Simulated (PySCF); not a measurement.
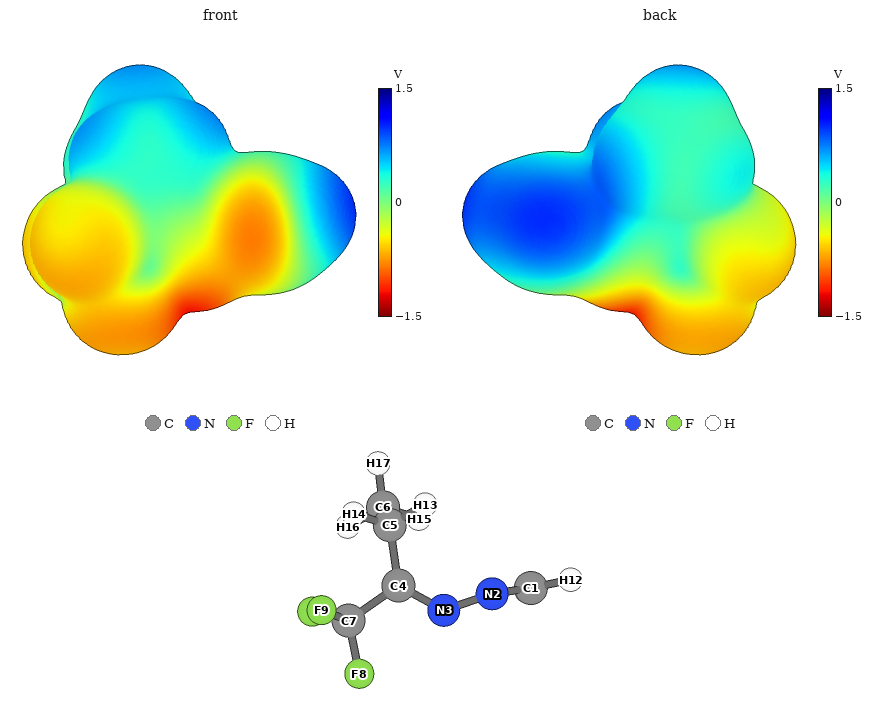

*C5H7F3N2 (SMILES C=N/N=C(\CC)C(F)(F)F). The electrostatic potential painted on the density surface at 0.001 e/bohr³, seen from the front and from behind; the colour scale runs from red (negative) to blue (positive). The bare structure is drawn below in the same view.*

Geometry: GFN2-xTB.

Theory: PySCF, PBE0/pcSseg-1, SCF density, gas phase, non-relativistic.

```xyz
17

C     2.9613    0.3483   -0.0983
N     2.0562   -0.1414    0.6257
N     1.0456   -0.8584    0.4011
C    -0.1972   -0.5993    0.3844
C    -0.8298    0.7658    0.3795
C    -1.0460    1.2799   -1.0471
C    -1.1232   -1.7848    0.3623
F    -0.4866   -2.9534    0.2649
F    -1.8831   -1.8466    1.4752
F    -1.9939   -1.7312   -0.6643
H     2.9321    0.3566   -1.1840
H     3.8138    0.7815    0.3964
H    -0.1692    1.4484    0.9199
H    -1.7878    0.7181    0.9000
H    -0.1007    1.3269   -1.5834
H    -1.7207    0.6248   -1.5917
H    -1.4778    2.2770   -1.0178
```

Question: Which sites attract a positive test charge, and which a negative one?

Answer: A positive charge is drawn to the negative regions and a negative charge to the positive ones. The most negative region (about −1.1 V, or −25 kcal/mol for a unit charge) lies over N3 and F8, the most positive (about +1.0 V, or +23 kcal/mol for a unit charge) over H11 and H12.

Question: What dipole moment does the calculation give?

Answer: Its dipole moment is 3.68 D.

The PBE0/pcSseg-1 NMR shielding run behind this (17 atoms in its input) took 36 s of wall time on one thread of Arm Neoverse V2, with a peak memory of 0.91 GiB. The host was shared, so the time is rough.
